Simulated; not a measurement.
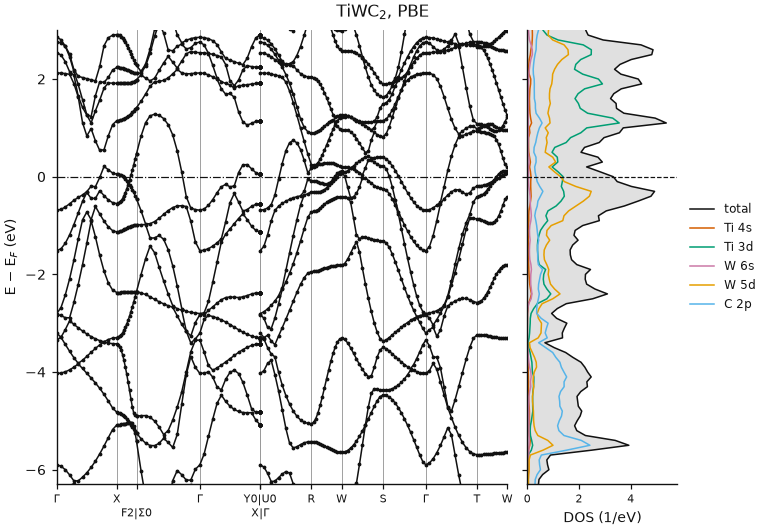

Band structure and density of states. Energies are counted from the Fermi level. The partial curves are projected on Löwdin-orthogonalised atomic shells.

The input:

```
crystal:
  lattice:
    - [-1.9831935076, 2.7226401442, 2.7289287242]
    - [1.9831935076, -2.7226401442, 2.7289287242]
    - [1.9831935076, 2.7226401442, -2.7289287242]
  atoms:
    - { symbol: Ti, position: [0.5, 0.5, 0.0] }
    - { symbol: W, position: [0.0, 0.0, 0.0] }
    - { symbol: C, position: [0.8726962969, 0.5, 0.3726962969] }
    - { symbol: C, position: [0.1273037031, 0.5, 0.6273037031] }
basis:
  ecutwfc: 420
kpoints:
  mp_grid: { grid: [14, 14, 14] }
  band_path:
    path:
      - [[0.0, 0.0, 0.0], [0.5, 0.5, -0.5], [0.38203401, 0.61796599, -0.38203401]]
      - [[-0.38203401, 0.38203401, 0.38203401], [0.0, 0.0, 0.0], [0.49884912, -0.49884912, 0.49884912]]
      - [[0.50115088, 0.49884912, -0.49884912], [0.5, 0.5, -0.5]]
      - [[0.0, 0.0, 0.0], [0.0, 0.5, 0.0], [0.25, 0.25, 0.25], [0.5, 0.0, 0.0], [0.0, 0.0, 0.0], [0.0, 0.0, 0.5], [0.25, 0.25, 0.25]]
    npoints: 14
hamiltonian:
  xc: pbe
scf:
  occupations: { method: gaussian, width: 0.1 }
  n_extra_bands: 10
output:
  forces: true
  stress: true
  eigenvalues: true
  populations: true
  dos: { projected: true, de: 0.02, nscf_kmesh: { grid: [17, 17, 17] } }
  bader: true
  write_density: true
  write_potential: true
  elf: true
  volumetric_format: npy
```

Command:
```bash
dft run input.yaml --threads 1 --pin off --max-ram 2560MiB --backend cpu --events-out ev --progress --plain --runs-dir out
```

Q: Does this material conduct, going by its bands?

A: A metal: bands cross the Fermi level along this path.

Q: What carries the states at the Fermi level?

A: By projected weight, the states within 0.3 eV of the Fermi level are W 5d (45 %) and Ti 3d (35 %).

Q: What is the density of states at the Fermi level?

A: The density of states at the Fermi level isn't well fixed here: it changes fast, and within 0.3 eV it runs from 2.3 to 4.9 per eV and cell.

Q: By band count a gap could open at this filling. What closes it?

A: The last band that the electron count would fill rises to 0.35 eV above the Fermi level between W and S, leaving holes there, and the next band dips to 0.69 eV below it at Γ, holding electrons: an overlap of 1.04 eV.

The structure is an invented one, so it need not be a known or stable phase. Spin-orbit coupling is left out, which matters for W.

Timing: the PBE single point behind this (4 atoms in its input) took 3.8 min of wall time on one thread of Intel Xeon Platinum 8259CL (Skylake/Cascade Lake), with a peak memory of 1 GiB. The host was shared with other jobs. The program was a development build.
